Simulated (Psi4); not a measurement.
**C2HF3 (SMILES FC=C(F)F) at wB97X-V/def2-SVPD**

What is the vertical ionisation energy of C2HF3 at wB97X-V/def2-SVPD? The job is set up through a Python script.

The results are computed with Psi4 1.11.

1 further run of the same task is left out (set aside as unsound or not needed).

### 1 The structure to begin with

The species is C2HF3 (6 atoms), meant as a singlet with charge 0. As SMILES, `FC=C(F)F`. The coordinates come from a PBE0-D4/def2-TZVP relaxation.

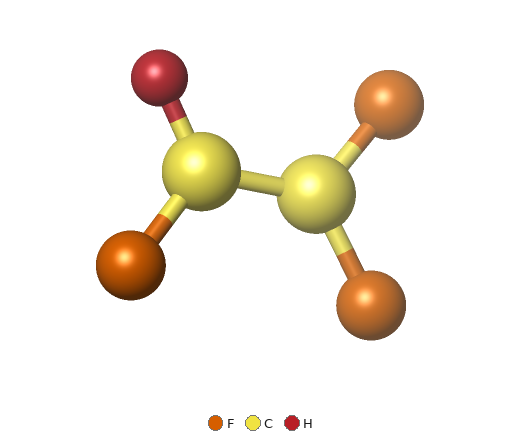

The structure, seen from a chosen angle (fluorine orange, carbon yellow, hydrogen red).

### 2 The energy at wB97X-V/def2-SVPD

The input, c2hf3.xyz:

```xyz
6
C2HF3
F     -0.886000    -0.775600     1.311900
C     -0.353300     0.181600     0.553600
C      0.342700    -0.121300    -0.526600
F      0.577800    -1.334100    -0.955300
F      0.885500     0.787000    -1.303100
H     -0.524600     1.198400     0.873400
```

The input, calc.py:

```python
import psi4

psi4.set_memory('1600 MB')
psi4.set_num_threads(1)
psi4.core.set_output_file('psi4.out', False)

with open('c2hf3.xyz') as f:
    atoms = ''.join(f.readlines()[2:])
molecule = psi4.geometry('0 1\n' + atoms + 'symmetry c1\nno_reorient\nno_com')

psi4.set_options({
    'basis': 'def2-SVPD',
    'puream': True,
    'e_convergence': 1e-09,
    'd_convergence': 1e-08,
    'scf_type': 'pk',
    'dft_radial_points': 99,
    'dft_spherical_points': 590,
})

result = psi4.energy("wb97x-v", molecule=molecule)
print(f'total energy {result:.8f} hartree = {result * 27.211386:.5f} eV')
```

The run is started by

```console
$ python calc.py
```

psi4.out:

```text
[...]
  Running in c1 symmetry.
[...]
  Nuclear repulsion =  173.973934715587177
[...]
  Multiplicity = 1
[...]
  Nalpha       = 20
  Nbeta        = 20
[...]
    Number of basis functions: 117
[...]
   @RKS iter   1:  -375.83724798508911   -2.80074e-01   3.52644e-03 DIIS/ADIIS
[...]
   @RKS iter  13:  -375.90440048540432   -1.08002e-12   1.03028e-09 DIIS
[...]
    Orbital Energies [Eh]
    ---------------------
    Doubly Occupied:
       1A    -24.836751     2A    -24.836364     3A    -24.809896
       4A    -10.473664     5A    -10.388748     6A     -1.433232
       7A     -1.371553     8A     -1.362719     9A     -0.927574
      10A     -0.783085    11A     -0.728491    12A     -0.710101
      13A     -0.674497    14A     -0.646694    15A     -0.599388
      16A     -0.593089    17A     -0.586947    18A     -0.565220
      19A     -0.519776    20A     -0.372171
[...]
  @RKS Final Energy:  -375.90440048540432
   => Energetics <=
    Nuclear Repulsion Energy =            173.9739347155871769
    One-Electron Energy =                -864.8846956311056147
    Two-Electron Energy =                 345.2354182207441795
    DFT Exchange-Correlation Energy =     -30.3931115113773274
    Empirical Dispersion Energy =           0.0000000000000000
    VV10 Nonlocal Energy =                  0.1640537207472626
    Total Energy =                       -375.9044004854043237
[...]
 Multipole Moments:
 ------------------------------------------------------------------------------------
     Multipole            Electronic (a.u.)      Nuclear  (a.u.)        Total (a.u.)
 ------------------------------------------------------------------------------------
 L = 1.  Multiply by 2.5417464519 to convert [e a0] to [Debye]
 Dipole X            :         -8.7545425            8.7069131           -0.0476294
 Dipole Y            :         20.0461239          -19.5475160            0.4986079
 Dipole Z            :         14.2423152          -14.1410096            0.1013057
 Magnitude           :                                                    0.5110198
[...]
```

Standard output:

```text
total energy -375.90440049 hartree = -10228.87974 eV
```

It took 2.4 min on 1 thread of Intel Xeon Platinum 8259CL at 2.50GHz (Skylake/Cascade Lake), shared host; peak memory 0.88 GiB.

### 3 The doublet cation, same level

c2hf3.xyz is that of step 2.

The input, job.py:

```python
import psi4

psi4.set_memory('1600 MB')
psi4.set_num_threads(1)
psi4.set_output_file('psi4.out', False)

with open('c2hf3.xyz') as f:
    atoms = ''.join(f.readlines()[2:])
m = psi4.geometry('1 2\n' + atoms + 'symmetry c1\nno_reorient\nno_com')

psi4.set_options({
    'basis': 'def2-SVPD',
    'reference': 'uks',
    'puream': True,
    'e_convergence': 1e-09,
    'd_convergence': 1e-08,
    'scf_type': 'pk',
    'dft_radial_points': 99,
    'dft_spherical_points': 590,
    'maxiter': 200,
})

E = psi4.energy("wb97x-v", molecule=m)
print('E =', round(E, 9))
```

The run is started by

```console
$ python job.py
```

psi4.out:

```text
[...]
  Running in c1 symmetry.
[...]
  Nuclear repulsion =  173.973934715587177
[...]
  Multiplicity = 2
[...]
  Nalpha       = 20
  Nbeta        = 19
[...]
    Number of basis functions: 117
[...]
   @UKS iter   1:  -375.45144494866884    1.05729e-01   3.45453e-03 ADIIS/DIIS
[...]
   @UKS iter  14:  -375.52134424822390   -1.22782e-11   9.96456e-09 DIIS
[...]
   @S^2 Observed:                7.521025125E-01
[...]
    Orbital Energies [Eh]
    ---------------------
    Alpha Occupied:
       1A    -25.129641     2A    -25.127403     3A    -25.118347
       4A    -10.819345     5A    -10.736788     6A     -1.720645
       7A     -1.665459     8A     -1.652014     9A     -1.266904
      10A     -1.065588    11A     -1.015252    12A     -1.004324
      13A     -0.972743    14A     -0.935475    15A     -0.899443
      16A     -0.872902    17A     -0.867764    18A     -0.838243
      19A     -0.811983    20A     -0.700899
    Alpha Virtual:
      21A     -0.217148    22A     -0.147591    23A     -0.112732
      24A     -0.066276    25A     -0.028566    26A     -0.017684
[...]
  @UKS Final Energy:  -375.52134424822390
   => Energetics <=
    Nuclear Repulsion Energy =            173.9739347155871769
    One-Electron Energy =                -853.1451392777265710
    Two-Electron Energy =                 333.6587940229474043
    DFT Exchange-Correlation Energy =     -30.1703315843457531
    Empirical Dispersion Energy =           0.0000000000000000
    VV10 Nonlocal Energy =                  0.1613978753137827
    Total Energy =                       -375.5213442482238975
[...]
 Multipole Moments:
 ------------------------------------------------------------------------------------
     Multipole            Electronic (a.u.)      Nuclear  (a.u.)        Total (a.u.)
 ------------------------------------------------------------------------------------
 L = 1.  Multiply by 2.5417464519 to convert [e a0] to [Debye]
 Dipole X            :         -8.7561610            8.7069131           -0.0492478
 Dipole Y            :         19.9200456          -19.5475160            0.3725296
 Dipole Z            :         14.2444942          -14.1410096            0.1034846
 Magnitude           :                                                    0.3897598
[...]
```

Standard output:

```text
E = -375.521344248
```

It took 2.9 min on 1 thread of Intel Xeon Platinum 8259CL at 2.50GHz (Skylake/Cascade Lake), shared host; peak memory 0.88 GiB.

### 4 Summary of results

At wB97X-V/def2-SVPD:

```
                                          quantity          value
                       singlet C2HF3: total energy  -375.90440 Eh
                      singlet C2HF3: dipole moment         1.30 D
                        singlet C2HF3: HOMO energy      -10.13 eV
                        singlet C2HF3: LUMO energy        2.10 eV
                      singlet C2HF3: HOMO–LUMO gap       12.23 eV
                      doublet cation: total energy  -375.52134 Eh
doublet cation: HOMO energy (highest over α and β)      -19.07 eV
 doublet cation: LUMO energy (lowest over α and β)      -10.74 eV
                              doublet cation: ⟨S²⟩          0.752
vertical ionisation energy (to the doublet cation)      10.423 eV
```

In words: The vertical ionisation energy comes to 10.42 eV (240 kcal/mol). The negative HOMO energy of the first species, 10.13 eV, lies 0.30 eV below that difference.
